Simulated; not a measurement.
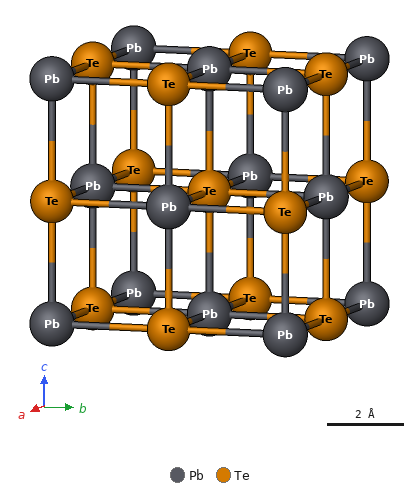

Fig. 1: The structure as given in the input (ball-and-stick view of the cell 4 times as large as that of the calculation, set on its symmetry axes, seen slightly off an axis). An atom can appear more than once, as a periodic image. Near neighbours in the periodic cell (some may lie outside the picture): Pb has 6 Te at 3.27 Å; Te has 6 Pb at 3.27 Å.

PbTe: single-point calculation

PbTe (2 atoms in the cell), computed with DFT, HSE06, plane waves, PAW, no spin polarisation (unnamed code).

The structure was built on a prototype by a generator. The geometry comes from this level: r2SCAN.

**Input**
```yaml
crystal:
  lattice:
    - [0.0, 3.2678368418, 3.2678368418]
    - [3.2678368418, 0.0, 3.2678368418]
    - [3.2678368418, 3.2678368418, 0.0]
  atoms:
    - { symbol: Pb, position: [0.0, 0.0, 0.0] }
    - { symbol: Te, position: [0.5, 0.5, 0.5] }
kpoints:
  mp_grid: { grid: [4, 4, 4] }
  band_path:
    path:
      - [0.0, 0.0, 0.0]
      - [0.5, 0.0, 0.5]
      - [0.625, 0.25, 0.625]
      - [0.375, 0.375, 0.75]
      - [0.5, 0.5, 0.5]
      - [0.5, 0.25, 0.75]
      - [0.0, 0.0, 0.5]
    npoints: 1
hamiltonian:
  xc: hse06
scf:
  occupations: { method: fixed }
  n_extra_bands: 4
output:
  forces: true
  stress: true
  eigenvalues: true
```

Hardware: 4 threads of Arm Neoverse V2, 24 GiB of memory available, shared host.

Launched with:
```bash
dft run input.yaml --threads 4 --pin off --max-ram 3686MiB --backend cpu --events-out ev --progress --plain --runs-dir out
```

**What the program printed**
```
Warning: output.stress: scf.convergence.dr2_threshold = 1e-7 eV (the SCF's general default) is looser than the 2e-10 eV advised for a printed stress (1e-10 eV for each atom of the cell: 2). What an SCF threshold leaves in a stress goes as its square root, and in the free energy as the threshold itself, and one threshold admits the most on a small cell: of the crystals measured, under no hybrid functional and no lock of the moments, on runs that ended without the residual-converged pass, on stresses that held no estimate of that error, the worst erred by over 100 MPa in a component at 1e-7 eV an atom and by under 5 at 1e-10. Set scf.convergence.dr2_threshold to 2e-10 eV or tighter. The threshold is an SCF's pass mark: one that does not reach it within its budget of iterations ends unconverged, or closes short of it on a stop that the run arms, and scf.convergence.dr2_threshold's page says what that costs each kind of run
Warning: output.stress: scf.exx.energy_threshold = 1e-6 eV is looser than the 2e-8 eV advised for a stress under a hybrid functional (1e-8 eV for each atom of the cell: 2). Every SCF of the exchange loop can meet its threshold on dr2 while the loop round them stops early: no threshold on dr2 bounds what that leaves in the stress. Set scf.exx.energy_threshold to 2e-8 eV or tighter. The threshold is the loop's pass mark: a loop that does not reach it within its budget of cycles ends unconverged, and scf.exx.energy_threshold's page has the law
scf.n_extra_bands = 4 over 15 filled bands (N_el = 30.0): the run solves 19 bands
Engine: dft, aarch64-unknown-linux-gnu
Pseudopotentials: kind: paw
Pseudopotential: Pb, paw, valence charge 14, recommended cutoff 420 eV (normal), Pb.paw
Pseudopotential: Te, paw, valence charge 16, recommended cutoff 420 eV (normal), Te.paw
Functional definition: HSE06
  parameter a = 0.25
  parameter omega = 0.11/bohr
  exchange = pbe_x - a*pbe_x_sr(omega) + a*exact_x_sr(omega)
  correlation = pbe_c
davidson cushion auto → on  (no smearing: the cushion is to keep the highest requested band from converging to the state above it; pin scf.eigensolver.cushion to override)
Crystal: 2 atoms, lattice volume = 69.793 Å³
Basis set: ecut = 420 eV, 1363 PW (Γ), exchange–correlation on 64×64×64 points (8 copies of the dense FFT grid, shifted against one another)
Bands: 19, of which v1, the nominal top of the filled ones, is band 15 counted from 1 (14 counted from 0)
Symmetry: 48 space group operations
Space group: Fm-3m (ITA 225), of the structure as read, at distance tolerance 4.1e-5 Å
k-points: 8 of 64
Non-local potential: Pb, projectors of the file, l = 0: 2, l = 1: 2, l = 2: 2, l = 3: 2
Non-local potential: Te, projectors of the file, l = 0: 2, l = 1: 2, l = 2: 2, l = 3: 2
PAW form: soft (Blöchl's): semilocal exchange-correlation on the pseudo side does not see the compensation charge
PAW frozen core: Pb, regenerated for the run's functional, and the local potential with it (the file was generated under x = pbe(κ = 0.804, μ = 0.2195149727645171), c = pbe(β = 0.06672455060314922))
PAW frozen core: Te, regenerated for the run's functional, and the local potential with it (the file was generated under x = pbe(κ = 0.804, μ = 0.2195149727645171), c = pbe(β = 0.06672455060314922))
PAW one-centre angular grid: Pb, 590 points (default); XC on 64 Gauss nodes
PAW one-centre angular grid: Te, 590 points (default); XC on 64 Gauss nodes
Initial density: superposition of atomic densities (neutral atoms: chi_scale 0, normalization atom), corrected by the library's trained network
Initial wavefunctions: pseudopotential atomic-orbital guess
Functional: x = pbe(κ = 0.804, μ = 0.2195149727645171), c = pbe(β = 0.06672455060314922), warm-up for x = pbe(κ = 0.804, μ = 0.2195149727645171) + 0.25 (exact − pbe) at short range (hse, ω = 0.20786987370883472 Å⁻¹), c = pbe(β = 0.06672455060314922); HSE06 as pw.x's `hse` composes it (authors' and Libxc's form: `xc: wpbeh`)
SCF iter   1: F=—  HF=-18887.177291 eV  |F-HF|=—  |Δ(HF+E_count)|=         —  Δρ=6.60e-4  dr2=3.93e-4  ethr=1.77e-3  ⟨swp⟩=9.6  Hψ=659  notcnv=0
preconditioner: auto → none  [insulator: Δε(μ)=0.797 eV  Ē_g=14.667 eV  n_scr=14 (ndim 8)  ℏωp=19.9 eV  f_vac=0.017]
SCF iter   2: F=-18887.178035 eV  HF=-18887.178010 eV  |F-HF|=2.54e-5  |Δ(HF+E_count)|=   7.18e-4  Δρ=2.71e-4  dr2=6.25e-5  ethr=1.31e-6  ⟨swp⟩=6.8  Hψ=640  notcnv=0  defer=3
SCF 1 stopped early in 2 iterations: F = -18887.178035 eV  dr2 = 6.25e-5
  greatest PAW one-centre occupation: 0.998 electrons in one spin orbital (limit 2), on the Te atom at site 1 (counted from 0), in its partial waves of l = 2
Initial density: handed on by an earlier stage of this run
Initial wavefunctions: those handed on with the density
Functional: x = pbe(κ = 0.804, μ = 0.2195149727645171) + 0.25 (exact − pbe) at short range (hse, ω = 0.20786987370883472 Å⁻¹), c = pbe(β = 0.06672455060314922); HSE06 as pw.x's `hse` composes it (authors' and Libxc's form: `xc: wpbeh`)
Exchange kernel: α = 0.2500, screened, ω = 0.2079 Å⁻¹, Wigner–Seitz truncation, v(0) = 1040.6662 eV·Å³, q-mesh 4×4×4, nearest image of the exchange supercell L = 18.49 Å, pair-density grid 18×18×18, without the augmentation charges, whose exchange is taken in its separable form by FFT convolution over the k-point mesh (sized by the pseudopotential files, 27×27×27 at the most), smooth part of the exact exchange by density-matrix convolution
Frozen-core exchange: fock
SCF iter   1: F=—  HF=-18895.295424 eV  |F-HF|=—  |Δ(HF+E_count)|=         —  Δρ=5.14e-3  dr2=1.76e-2  ethr=2.08e-6  ⟨swp⟩=7.2  Hψ=782  notcnv=0
preconditioner: auto → none  [insulator: Δε(μ)=1.193 eV  Ē_g=16.392 eV  n_scr=14 (ndim 8)  ℏωp=19.9 eV  f_vac=0.015]
SCF iter   2: F=—  HF=-18895.289832 eV  |F-HF|=—  |Δ(HF+E_count)|=   5.59e-3  Δρ=1.74e-3  dr2=2.04e-3  ethr=2.08e-6  ⟨swp⟩=4.0  Hψ=553  notcnv=0
SCF iter   3: F=—  HF=-18895.294705 eV  |F-HF|=—  |Δ(HF+E_count)|=   4.87e-3  Δρ=9.83e-4  dr2=7.59e-4  ethr=2.08e-6  ⟨swp⟩=4.0  Hψ=533  notcnv=0
iter 4 solved again at ethr=4.70e-8 eV; its pass at ethr=2.08e-6 eV (dr2=1.41e-5 eV) is discarded
SCF iter   4: F=—  HF=-18895.294485 eV  |F-HF|=—  |Δ(HF+E_count)|=   2.20e-4  Δρ=1.95e-4  dr2=2.85e-5  ethr=4.70e-8  ⟨swp⟩=4.4  Hψ=777  notcnv=0
SCF iter   5: F=—  HF=-18895.294561 eV  |F-HF|=—  |Δ(HF+E_count)|=   7.59e-5  Δρ=9.45e-5  dr2=1.47e-5  ethr=4.70e-8  ⟨swp⟩=4.0  Hψ=421  notcnv=0
SCF iter   6: F=-18895.294556 eV  HF=-18895.294557 eV  |F-HF|=7.50e-7  |Δ(HF+E_count)|=   3.68e-6  Δρ=1.99e-5  dr2=2.21e-6  ethr=4.43e-8  ⟨swp⟩=3.9  Hψ=413  notcnv=0
SCF 2 stopped early in 6 iterations: F = -18895.294556 eV  dr2 = 2.21e-6
hybrid outer 1: dexx = +5.827e-3 eV, tail = 5.90e-5 eV
Exchange kernel: α = 0.2500, screened, ω = 0.2079 Å⁻¹, Wigner–Seitz truncation, v(0) = 1040.6662 eV·Å³, q-mesh 4×4×4, nearest image of the exchange supercell L = 18.49 Å, pair-density grid 18×18×18, without the augmentation charges, whose exchange is taken in its separable form by FFT convolution over the k-point mesh (sized by the pseudopotential files, 27×27×27 at the most), smooth part of the exact exchange by density-matrix convolution
Frozen-core exchange: fock
SCF iter   1: F=—  HF=-18895.294480 eV  |F-HF|=—  |Δ(HF+E_count)|=         —  Δρ=3.56e-5  dr2=1.36e-6  ethr=9.84e-7  ⟨swp⟩=2.2  Hψ=338  notcnv=0
preconditioner: auto → none  [insulator: Δε(μ)=1.202 eV  Ē_g=16.384 eV  n_scr=14 (ndim 8)  ℏωp=19.9 eV  f_vac=0.014]
SCF iter   2: F=—  HF=-18895.294480 eV  |F-HF|=—  |Δ(HF+E_count)|=   4.30e-8  Δρ=7.75e-6  dr2=5.24e-8  ethr=4.29e-9  ⟨swp⟩=4.1  Hψ=543  notcnv=0
SCF iter   3: F=—  HF=-18895.294481 eV  |F-HF|=—  |Δ(HF+E_count)|=   2.14e-7  Δρ=4.59e-6  dr2=2.47e-8  ethr=4.29e-11  ⟨swp⟩=5.1  Hψ=538  notcnv=0
SCF iter   4: F=-18895.294481 eV  HF=-18895.294481 eV  |F-HF|=2.73e-10  |Δ(HF+E_count)|=   5.95e-9  Δρ=1.41e-6  dr2=5.52e-10  ethr=4.29e-11  ⟨swp⟩=4.0  Hψ=444  notcnv=0
SCF 3 converged in 4 iterations: F = -18895.294481 eV  dr2 = 5.52e-10
  Residual-converged pass: ⟨swp⟩=3.0  Hψ=384  notcnv=0  max |occ|·‖R‖ = 2.4e-6 eV (tolerance 2.4e-6 eV)  dr2=5.46e-10  dr2_onsite=1.55e-10  max |Δocc| = 0.0e0
```

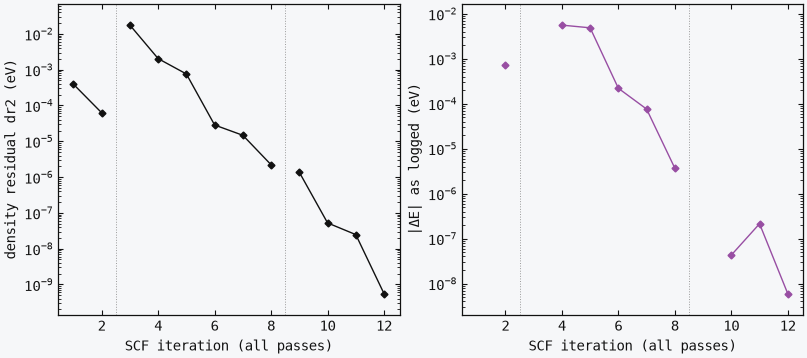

Fig. 2: Convergence of the self-consistent field: density residual dr2 and size of the energy change against the SCF iteration. The run starts with a semilocal functional; after that each stretch between dotted lines is one SCF of the hybrid functional between two exact rebuilds of the exchange operator by the outer loop. Early passes are stopped at a loose threshold. The passes take 2, 6 and 4 iterations.

```
hybrid outer 2: dexx = +2.202e-7 eV, tail = 6.38e-9 eV, Δε = 2.39e-3 eV (about 5.46e-5 eV left of the loop's levels)
NSCF: frozen V_eff on 7 k-points
hybrid SCF converged: 2 outer / 10 inner (+2 warm-up), last move |dexx| = 2.20e-7 eV, tail = 6.38e-9 eV
Stability not checked: this state was not tested for a lower state beside it, because the functional holds exact exchange (a hybrid, or Hartree-Fock), whose exchange loop this test does not read (fock_operator; see scf.lower_state_search)
Free energy (F): -18895.294481 eV
Frozen-core exchange: fock
Harris-Foulkes:  -18895.294481 eV  (|F-HF|=2.73e-10)
Internal energy: -18895.294481 eV  (E = F + TS)
E sigma→0 (E₀):  -18895.294481 eV
Fermi energy:    7.890812 eV
--- Per-component energies (eV) ---
  E_band       = -385.501281
  E_kinetic    = 466.397010
  E_local      = -2434.642945  (includes V_loc(G=0)·N_el)
  E_nonlocal   = 38.402248
  E_hartree    = 1276.223054
  E_xc         = -275.896368
  E_vxc        = -189.546953  (∫ρ·V_xc dr)
  E_exx        = -76.419840  (= α·E_x^exact, valence–valence)
  E_paw        = -15068.748193  (= ΣΔE_a)
  E_vpaw       = -665.717509  (= ΣTr[D̂ρ^β])
  E_aug_tail   = -0.000147  (compensation charges beyond the density's cutoff)
  E_ewald      = -2820.759501
  E_core_change = 0.150202  (= ΣΔE_core)
  E_smearing   = -0.000000  (= −TS)
  E_closure    = 0.000000  (closes the sum)
  Σ components = -18895.294481   (vs F -18895.294481, Δ=0.00e0)
--- Forces (eV/Å), atoms counted from 1 ---
  atom   1  Pb    -0.00000000     0.00000000     0.00000000
  atom   2  Te     0.00000000    -0.00000000     0.00000000
  max |Σ_I F_I| component: 3.29e-30 eV/Å
--- Stress (GPa, compression-positive) ---
       -0.327496       0.000000      -0.000000
        0.000000      -0.327496      -0.000000
       -0.000000      -0.000000      -0.327496
  P = ⅓ Tr σ = -0.3275 GPa (-3.275 kbar)
--- Band table (eV; the first three rows and the last of 8) ---
  k-point 0: bands = ["-30.6006", "-30.6006", "-30.5928", "-30.5928", "-30.5928", "-10.6310", "-10.6310", "-10.6146", "-10.6146", "-10.6146", "-5.1008", "1.9192", "6.4585", "6.4585", "6.4585", "12.6005", "12.6005", "12.6005", "14.3574"]
  k-point 1: bands = ["-30.6005", "-30.6005", "-30.5927", "-30.5926", "-30.5926", "-10.6385", "-10.6385", "-10.6137", "-10.6080", "-10.6080", "-4.5498", "0.3753", "6.6274", "6.6274", "7.2336", "10.5046", "10.8538", "10.8538", "14.5157"]
  k-point 2: bands = ["-30.6004", "-30.6004", "-30.5925", "-30.5924", "-30.5924", "-10.6468", "-10.6468", "-10.6130", "-10.6005", "-10.6005", "-3.5979", "-1.3029", "6.9081", "6.9081", "7.8908", "9.0925", "9.6257", "9.6257", "16.9721"]
  k-point 7: bands = ["-30.6007", "-30.6003", "-30.5925", "-30.5925", "-30.5920", "-10.6719", "-10.6349", "-10.6083", "-10.6083", "-10.5924", "-3.1789", "-0.6308", "3.8809", "3.8809", "7.4882", "10.0499", "13.7552", "13.7552", "15.4351"]
```

**File bands.tsv**
```
# k_distance	band_0	band_1	band_2	band_3	band_4	band_5	band_6	band_7	band_8	band_9	band_10	band_11	band_12	band_13	band_14	band_15	band_16	band_17	band_18
# fermi_ev = 7.890812
# lock_threshold_ev = 1e-6
# [0, 0, 0] at k_distance = 0.000000
# [0.5, 0, 0.5] at k_distance = 0.961368
# [0.625, 0.25, 0.625] at k_distance = 1.301262
# [0.375, 0.375, 0.75] at k_distance = 1.889978
# [0.5, 0.5, 0.5] at k_distance = 2.478693
# [0.5, 0.25, 0.75] at k_distance = 3.158482
# [0, 0, 0.5] at k_distance = 3.838272
# levels_relative_to = fermi_ev
# free_energy_ev = -18895.294481
# largest_residual_norms_ev = 4.642e-4 2.464e-4 4.430e-4 4.436e-4 4.451e-4 1.623e-4 2.738e-4 1.319e-4 2.847e-4 2.807e-4 5.278e-4 3.771e-4 9.371e-4 9.219e-4 7.007e-4 1.567e-3 1.055e-3 1.057e-3 2.101e-3
0.000000	-38.491388	-38.491388	-38.483643	-38.483643	-38.483643	-18.521775	-18.521775	-18.505455	-18.505455	-18.505455	-12.991642	-5.971591	-1.432307	-1.432307	-1.432307	4.709649	4.709649	4.709649	6.466593
0.961368	-38.491644	-38.491094	-38.483765	-38.482758	-38.482758	-18.579370	-18.513863	-18.512378	-18.483229	-18.483229	-11.227005	-7.782425	-4.777672	-2.961689	-2.961689	3.854269	6.133700	6.133700	7.385981
1.301262	-38.491513	-38.491120	-38.483526	-38.482940	-38.482880	-18.565141	-18.522516	-18.506217	-18.489340	-18.486271	-11.135215	-8.504873	-4.365512	-2.420747	-2.159199	4.109546	4.323523	5.764227	6.606293
1.889978	-38.491513	-38.491120	-38.483526	-38.482940	-38.482880	-18.565141	-18.522516	-18.506217	-18.489340	-18.486271	-11.135215	-8.504873	-4.365512	-2.420747	-2.159199	4.109546	4.323523	5.764227	6.606293
2.478693	-38.491251	-38.491251	-38.483357	-38.483203	-38.483203	-18.537570	-18.537570	-18.503788	-18.491263	-18.491263	-11.488691	-9.193688	-0.982674	-0.982674	0.000000	1.201641	1.734842	1.734842	9.081246
3.158482	-38.491503	-38.491138	-38.483286	-38.483286	-38.482780	-18.562664	-18.525705	-18.499114	-18.499114	-18.483232	-11.069709	-8.521606	-4.009914	-4.009914	-0.402641	2.159115	5.864368	5.864368	7.544252
3.838272	-38.491251	-38.491251	-38.483357	-38.483203	-38.483203	-18.537570	-18.537570	-18.503788	-18.491263	-18.491263	-11.488691	-9.193688	-0.982674	-0.982674	0.000000	1.201641	1.734842	1.734842	9.081246
```

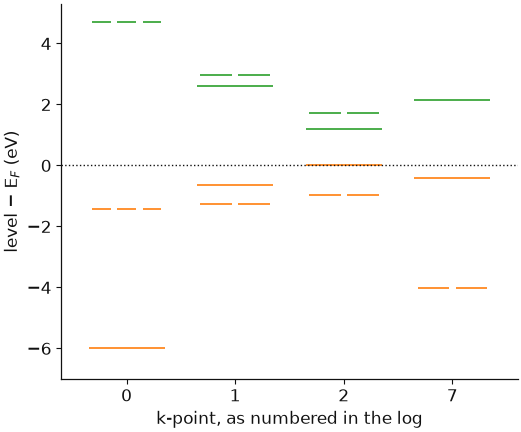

Fig. 3: Kohn–Sham levels near the Fermi level (dotted) at the few k-points that the log prints; levels within 0.02 eV of each other stand side by side. Among these points the highest filled and lowest empty levels are 1.20 eV apart, which is the gap on the mesh.

**Results in brief**

```json
{"quantity": "outcome", "value": "converged"}
{"quantity": "space group (tolerance 0.01 Å)", "value": "Fm-3m (225)"}
{"quantity": "electrons treated", "value": "30"}
{"quantity": "free energy", "value": "−18895.2945 eV"}
{"quantity": "Fermi energy", "value": "7.891 eV"}
{"quantity": "gap on the k-point mesh", "value": "1.20 eV"}
{"quantity": "pressure", "value": "−0.33 GPa"}
{"quantity": "largest force (length of the vector)", "value": "under 0.001 eV/Å"}
{"quantity": "wall time", "value": "15 s (CPU time 54 s)"}
{"quantity": "peak memory", "value": "0.88 GiB"}
```

**Remarks**

Warnings of the run: the exchange loop's threshold is looser than advised for the stress; the SCF threshold is looser than advised for the printed stress. Spin–orbit coupling is left out, which matters for Pb.
